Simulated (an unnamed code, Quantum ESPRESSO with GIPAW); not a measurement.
# Telling kinds of sodium apart in Na₇Al₄Si₄O₁₄F₇ glass

Fluorine-bearing aluminosilicate glass of composition Na₇Al₄Si₄O₁₄F₇, as a cell of 36 atoms that classical molecular dynamics quenched from the melt and PBE relaxed. Each point is one Na atom, with its shielding from a GIPAW calculation (PBE, Quantum ESPRESSO), turned into a shift against Na⁺ in water by a line through measured crystals, and its coupling from the field gradient by the unnamed code. The number in square brackets counts the bonded anions.

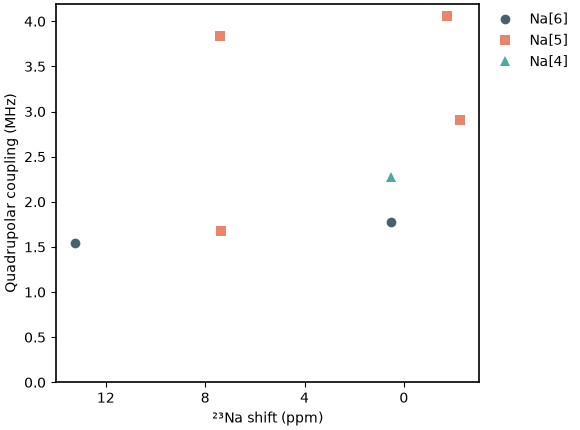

Na[6] averages 6.9 ppm and Na[5] 2.7 ppm. They overlap on this axis, so a line's position alone doesn't always tell them apart. The coupling parts them too: 3.1 MHz on average for the second, 1.7 MHz for the first. Real glasses cool far more slowly; the model shows how kinds of atom differ, and its counts of them shouldn't be taken over.

Measured cost of this study's runs, whether or not they are used above (PBE, Na7Al4Si4O14F7, 36 atoms), on shared hosts:

| program | run | k-mesh | cutoff | hardware | wall time |
| --- | --- | --- | --- | --- | --- |
| unnamed code | cell relaxation | 2×2×2 | 420 eV | 4 threads of Intel Xeon 6975P-C (Granite Rapids) | 2.3 min |
| unnamed code | SCF and fields at the nuclei | 2×2×2 | 420 eV | 4 threads of Intel Xeon 6975P-C (Granite Rapids) | 10 s |

Each time is that of one step. Some steps read the files of earlier runs, which need not all be listed here.

[This study's Quantum ESPRESSO runs used a patched development version (8.0dev).]
